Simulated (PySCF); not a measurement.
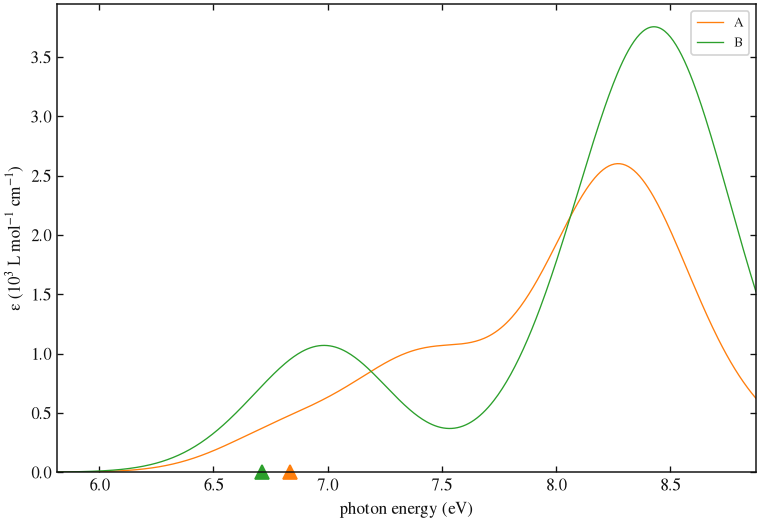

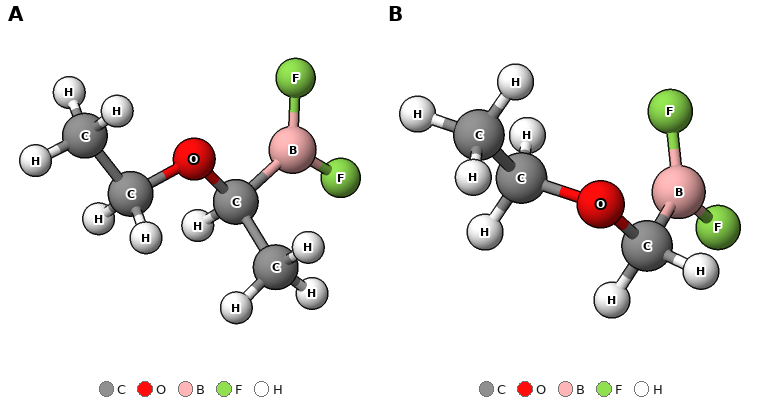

Related molecules: A is C₄H₉BF₂O, SMILES CCO[C@H](C)B(F)F; B is C₃H₇BF₂O, SMILES CCOCB(F)F. Vertical TDDFT absorption, CAM-B3LYP/def2-SVPD in PySCF, at a GFN2-xTB geometry (no frequency check); Gaussians of 1/e half-width 0.40 eV, triangles mark S1, and the range ends where the computed states of one molecule run out.

### How does the lowest singlet move?

A: 6.84 eV (f = 0.009, mainly HOMO → LUMO (74 %)); B: 6.71 eV (f = 0.005, mainly HOMO → LUMO+1 (91 %)). From A to B it shifts 0.12 eV to the red; the leading orbital pair differs.

### And the brightest state of each within the range drawn?

A: S5 at 8.21 eV, f = 0.03; B: S5 at 8.37 eV, f = 0.04.

Limits of at least one run: core orbitals are frozen in the response; one conformer of a flexible molecule; the tight-binding geometry is rougher than a DFT one and adds to the error.

Run times: of two timed runs behind this (TDDFT CAM-B3LYP/def2-SVPD; inputs of 14 to 17 atoms), the shorter took 47 s of wall time and the longer 67 s, on one thread of Arm Neoverse V1. The hosts were shared with other jobs.
